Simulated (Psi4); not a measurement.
**BF4 (charge −1): property calculation**

The run: property calculation of BF4, charge −1, SMILES F[B-](F)(F)F. Method and program: M06-L/6-311+G**, RKS (Psi4 1.11).

The geometry comes from this level: PBE0-D4/def2-TZVPD.

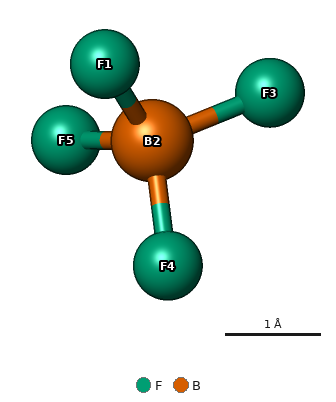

Fig. 1: The input geometry (ball-and-stick view, seen at a tilt; atoms are numbered from 1 in the order of the input). Bond lengths as drawn: B–F 1.41 Å.

Input (calc.in)
```
memory 1600 mb

molecule mol {
  -1 1
  F     -0.057100    -0.040200     1.404000
  B      0.000000     0.000000     0.000100
  F      0.948900    -0.931000    -0.457200
  F     -1.262500    -0.319100    -0.529700
  F      0.370700     1.290300    -0.417200
  symmetry c1
}

set globals {
  puream               true
  scf_type             pk
  dft_radial_points    99
  dft_spherical_points 590
}

result, w = energy('m06-l/6-311+G**', return_wfn=True)
oeprop(w, 'DIPOLE', 'QUADRUPOLE', 'MULLIKEN_CHARGES', 'LOWDIN_CHARGES')
print_variables()
```

Command:
```bash
psi4 -i calc.in -o calc.out -n 1
```

Output
```
Psi4 1.11 release

   => Loading Basis Set <=

    Name: 6-311+G**
    Role: ORBITAL
    Keyword: BASIS

         ---------------------------------------------------------
                                   SCF
                              RKS Reference
                        1 Threads,   1525 MiB Core
         ---------------------------------------------------------

  ==> Geometry <==

    Molecular point group: c1
    Full point group: C1

    Geometry (in Angstrom), charge = -1, multiplicity = 1:

       Center              X                  Y                   Z               Mass
    ------------   -----------------  -----------------  -----------------  -----------------
         F           -0.057100000000    -0.040200000000     1.404009182563    18.998403162730
         B           -0.000000000000     0.000000000000     0.000109182563    11.009305360000
         F            0.948900000000    -0.931000000000    -0.457190817437    18.998403162730
         F           -1.262500000000    -0.319100000000    -0.529690817437    18.998403162730
         F            0.370700000000     1.290300000000    -0.417190817437    18.998403162730

  Running in c1 symmetry.

  Rotational constants: A =      0.16838  B =      0.16837  C =      0.16837 [cm^-1]
  Rotational constants: A =   5047.79396  B =   5047.73293  C =   5047.51218 [MHz]
  Nuclear repulsion =  179.786669064899513

  Charge       = -1
  Multiplicity = 1
  Electrons    = 42
  Nalpha       = 21
  Nbeta        = 21

  ==> Algorithm <==

  SCF Algorithm Type is PK.
  DIIS enabled.
  MOM disabled.
  Fractional occupation disabled.
  Guess Type is SAD.
  Energy threshold   = 1.00e-06
  Density threshold  = 1.00e-06
  Integral threshold = 1.00e-12

  ==> Primary Basis <==

  Basis Set: 6-311+G**
    Blend: 6-311+G**
    Number of shells: 50
    Number of basis functions: 110
    Number of Cartesian functions: 115
    Spherical Harmonics?: true
    Max angular momentum: 2

  ==> DFT Potential <==

   => LibXC <=

    Version 7.1.2

   => Composite Functional: M06-L <=

    M06-L Meta-GGA XC Functional

    Deriv               =              1
    GGA                 =           TRUE
    Meta                =           TRUE

    Exchange Hybrid     =          FALSE
    MP2 Hybrid          =          FALSE

   => Exchange Functionals <=

    1.0000   XC_MGGA_X_M06_L

   => Correlation Functionals <=

    1.0000   XC_MGGA_C_M06_L

   => LibXC Density Thresholds  <==

    XC_MGGA_C_M06_L:  1.00E-12
    XC_MGGA_X_M06_L:  1.00E-15

   => Molecular Quadrature <=

    Radial Scheme          =       TREUTLER
    Pruning Scheme         =           NONE
    Nuclear Scheme         =       TREUTLER

    Blocking Scheme        =         OCTREE
    BS radius alpha        =              1
    Pruning alpha          =              1
    Radial Points          =             99
    Spherical Points       =            590
    Total Points           =         284244
    Total Blocks           =           2126
    Max Points             =            256
    Max Functions          =            107
    Weights Tolerance      =       1.00E-15

  ==> Integral Setup <==

  Using in-core PK algorithm.
   Calculation information:
      Number of atoms:                   5
      Number of AO shells:              50
      Number of primitives:             95
      Number of atomic orbitals:       115
      Number of basis functions:       110

      Integral cutoff                 1.00e-12
      Number of threads:                 1

  Performing in-core PK
  Using 37277130 doubles for integral storage.
  We computed 723565 shell quartets total.
  Whereas there are 813450 unique shell quartets.

  ==> DiskJK: Disk-Based J/K Matrices <==

    J tasked:                  Yes
    K tasked:                   No
    wK tasked:                  No
    Memory [MiB]:             1117
    Schwarz Cutoff:          1E-12

  Cached 1.6% of DFT collocation blocks in 0.023 [GiB].

  Minimum eigenvalue in the overlap matrix is 3.2802601877E-04.
  Reciprocal condition number of the overlap matrix is 4.4467939887E-05.
    Using symmetric orthogonalization.

  ==> Pre-Iterations <==

  SCF Guess: Superposition of Atomic Densities via on-the-fly atomic UHF (no occupation information).

   -------------------------
    Irrep   Nso     Nmo
   -------------------------
     A        110     110
   -------------------------
    Total     110     110
   -------------------------

  ==> Iterations <==

                        Total Energy        Delta E     RMS |[F,P]|

   @RKS iter SAD:  -423.73105656722521   -4.23731e+02   0.00000e+00
   @RKS iter   1:  -424.37517685251970   -6.44120e-01   7.80006e-03 ADIIS/DIIS
   @RKS iter   2:  -424.05147238049892    3.23704e-01   1.21955e-02 ADIIS/DIIS
   @RKS iter   3:  -424.60092735833973   -5.49455e-01   4.99479e-04 ADIIS/DIIS
   @RKS iter   4:  -424.60185330691439   -9.25949e-04   1.81698e-04 ADIIS/DIIS
   @RKS iter   5:  -424.60200979937662   -1.56492e-04   1.70754e-05 DIIS
   @RKS iter   6:  -424.60201133398840   -1.53461e-06   1.63330e-06 DIIS
   @RKS iter   7:  -424.60201133860318   -4.61478e-09   1.41068e-06 DIIS
   @RKS iter   8:  -424.60201134546338   -6.86020e-09   1.81071e-07 DIIS
  Energy and wave function converged.

  ==> Post-Iterations <==

   Electrons on quadrature grid:
      Ntotal   =   42.0000005249 ; deviation = 5.249e-07

    Orbital Energies [Eh]
    ---------------------

    Doubly Occupied:

       1A    -24.254770     2A    -24.254726     3A    -24.254722
       4A    -24.254712     5A     -6.543720     6A     -0.973614
       7A     -0.923214     8A     -0.923153     9A     -0.923141
      10A     -0.311474    11A     -0.252182    12A     -0.252152
      13A     -0.252148    14A     -0.163087    15A     -0.163083
      16A     -0.144884    17A     -0.144873    18A     -0.144872
      19A     -0.110458    20A     -0.110453    21A     -0.110438

    Virtual:

      22A      0.161064    23A      0.171344    24A      0.171346
      25A      0.171346    26A      0.387485    27A      0.387492
      28A      0.387496    29A      0.412907    30A      0.445268
      31A      0.445274    32A      0.449977    33A      0.459447
      34A      0.459449    35A      0.459465    36A      0.509618
      37A      0.509619    38A      0.509625    39A      0.523743
      40A      0.523747    41A      0.523812    42A      0.612373
      43A      0.613230    44A      0.613234    45A      0.613256
      46A      0.712096    47A      0.712100    48A      0.712141
      49A      0.951198    50A      1.190620    51A      1.190630
      52A      1.386856    53A      1.386881    54A      1.386900
      55A      1.492019    56A      1.492023    57A      1.553641
      58A      1.553657    59A      1.553674    60A      1.577081
      61A      1.599072    62A      1.599079    63A      1.599101
      64A      1.630812    65A      1.630815    66A      1.630830
      67A      2.141065    68A      2.141114    69A      2.141133
      70A      2.234278    71A      2.463862    72A      2.463888
      73A      2.464065    74A      3.997145    75A      3.997155
      76A      3.997188    77A      4.025469    78A      4.025495
      79A      4.025510    80A      4.025963    81A      4.025975
      82A      4.072624    83A      4.072651    84A      4.072670
      85A      4.322874    86A      4.322905    87A      4.322946
      88A      4.444450    89A      4.540175    90A      4.540198
      91A      4.893487    92A      4.893514    93A      4.893524
      94A      6.583201    95A      6.583231    96A      6.610605
      97A      6.610612    98A      6.610650    99A      6.666071
     100A      6.720790   101A      6.720833   102A      6.720844
     103A      6.903721   104A      6.903750   105A      6.903800
     106A     14.821161   107A     67.372180   108A     67.372201
     109A     67.372208   110A     67.385991

    Final Occupation by Irrep:
              A
    DOCC [    21 ]
    NA   [    21 ]
    NB   [    21 ]

  @RKS Final Energy:  -424.60201134546338

   => Energetics <=

    Nuclear Repulsion Energy =            179.7866690648995132
    One-Electron Energy =                -960.0630324674614258
    Two-Electron Energy =                 401.9989375036054753
    DFT Exchange-Correlation Energy =     -46.3245854465070153
    Empirical Dispersion Energy =           0.0000000000000000
    VV10 Nonlocal Energy =                  0.0000000000000000
    Total Energy =                       -424.6020113454633815

Computation Completed

Properties will be evaluated at   0.000000,   0.000000,   0.000000 [a0]

Properties computed using the SCF density matrix

 Multipole Moments:

 ------------------------------------------------------------------------------------
     Multipole            Electronic (a.u.)      Nuclear  (a.u.)        Total (a.u.)
 ------------------------------------------------------------------------------------

 L = 1.  Multiply by 2.5417464519 to convert [e a0] to [Debye]
 Dipole X            :         -0.0000039           -0.0000000           -0.0000039
 Dipole Y            :         -0.0000730            0.0000000           -0.0000730
 Dipole Z            :          0.0005564           -0.0000444            0.0005120
 Magnitude           :                                                    0.0005172

 ------------------------------------------------------------------------------------

	total time  =         16 seconds =       0.27 minutes

Properties will be evaluated at   0.000000,   0.000000,   0.000000 [a0]
OEProp: No title given, name of density matrix used for the following properties is 'SCF density'

 Multipole Moments:

 ------------------------------------------------------------------------------------
     Multipole            Electronic (a.u.)      Nuclear  (a.u.)        Total (a.u.)
 ------------------------------------------------------------------------------------

 L = 1.  Multiply by 2.5417464519 to convert [e a0] to [Debye]
 Dipole X            :         -0.0000039           -0.0000000           -0.0000039
 Dipole Y            :         -0.0000730            0.0000000           -0.0000730
 Dipole Z            :          0.0005564           -0.0000444            0.0005120
 Magnitude           :                                                    0.0005172

 L = 2.  Multiply by 1.3450342976 to convert [e a0^2] to [Debye ang]
 Quadrupole XX       :       -108.2443613           84.6876854          -23.5566759
 Quadrupole XY       :         -0.0016401            0.0015260           -0.0001141
 Quadrupole XZ       :         -0.0029210            0.0027232           -0.0001978
 Quadrupole YY       :       -108.2470598           84.6902431          -23.5568167
 Quadrupole YZ       :          0.0024757           -0.0023619            0.0001138
 Quadrupole ZZ       :       -108.2396028           84.6841313          -23.5554715
 Traceless XX        :         -0.0006867            0.0003322           -0.0003545
 Traceless YY        :         -0.0033851            0.0028898           -0.0004953
 Traceless ZZ        :          0.0040718           -0.0032220            0.0008499

 ------------------------------------------------------------------------------------
  Mulliken Charges: (a.u.)
   Center  Symbol    Alpha    Beta     Spin     Total
       1     F     4.75984  4.75984  0.00000 -0.51968
       2     B     1.96035  1.96035  0.00000  1.07930
       3     F     4.75993  4.75993  0.00000 -0.51986
       4     F     4.75993  4.75993  0.00000 -0.51987
       5     F     4.75995  4.75995  0.00000 -0.51989

   Total alpha = 21.00000, Total beta = 21.00000, Total charge = -1.00000

  Lowdin Charges: (a.u.)
   Center  Symbol    Alpha    Beta     Spin     Total
       1     F     4.58716  4.58716  0.00000 -0.17432
       2     B     2.65101  2.65101  0.00000 -0.30201
       3     F     4.58726  4.58726  0.00000 -0.17452
       4     F     4.58728  4.58728  0.00000 -0.17456
       5     F     4.58729  4.58729  0.00000 -0.17458

  Total alpha = 21.00000, Total beta = 21.00000, Total charge = -1.00000

  Variable Map:
  ----------------------------------------------------------------------------
  "CURRENT ENERGY"              =>    -424.602011345463
  "CURRENT REFERENCE ENERGY"    =>    -424.602011345463
  "DD SOLVATION ENERGY"         =>       0.000000000000
  "DFT FUNCTIONAL TOTAL ENERGY" =>    -424.602011345463
  "DFT TOTAL ENERGY"            =>    -424.602011345463
  "DFT VV10 ENERGY"             =>       0.000000000000
  "DFT XC ENERGY"               =>     -46.324585446507
  "GRID ELECTRONS ALPHA"        =>      21.000000262425
  "GRID ELECTRONS BETA"         =>      21.000000262425
  "GRID ELECTRONS TOTAL"        =>      42.000000524851
  "NUCLEAR REPULSION ENERGY"    =>     179.786669064900
  "ONE-ELECTRON ENERGY"         =>    -960.063032467461
  "PCM POLARIZATION ENERGY"     =>       0.000000000000
  "PE ENERGY"                   =>       0.000000000000
  "SCF ITERATION ENERGY"        =>    -424.602011345463
  "SCF ITERATIONS"              =>       8.000000000000
  "SCF TOTAL ENERGY"            =>    -424.602011345463
  "TWO-ELECTRON ENERGY"         =>     401.998937503605
  "XC GRID RADIAL POINTS"       =>      99.000000000000
  "XC GRID SPHERICAL POINTS"    =>     590.000000000000
  "XC GRID TOTAL POINTS"        =>  284244.000000000000

  Array Variable Map:
  ----------------------------------------------------------------------------
  "CURRENT DIPOLE"              =>      -0.000003921878 ... 0.000512008617 1 by 3
  "DIPOLE"                      =>      -0.000003921878 ... 0.000512008617 1 by 3
  "QUADRUPOLE"                  =>     -23.556675909957 ... -23.555471517118 1 by 6
  "SCF DIPOLE"                  =>      -0.000003921878 ... 0.000512008617 1 by 3
  "SCF TOTAL ENERGIES"          =>    -423.731056567225 ... -424.602011345463 1 by 9

    Psi4 run time: 0:00:16.19
```

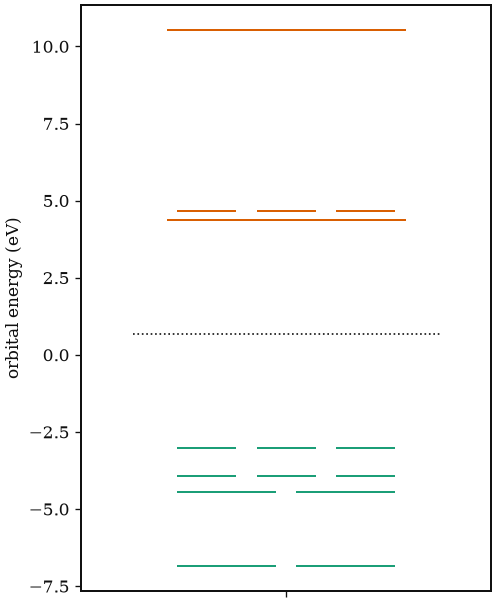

Fig. 2: Orbital energies near the frontier; the dotted line parts filled from empty levels, and levels within 0.02 eV of each other stand side by side. Highest filled −3.01 eV, lowest empty 4.38 eV, 7.39 eV apart.

Summary

- outcome: converged
- total energy: −424.602011 hartree
- basis functions: 110
- HOMO: −3.01 eV
- LUMO: 4.38 eV
- hardware: 1 thread of Intel Xeon (Granite Rapids), 12 GiB of memory available, shared host
- wall time: 17 s
- peak memory: 0.53 GiB
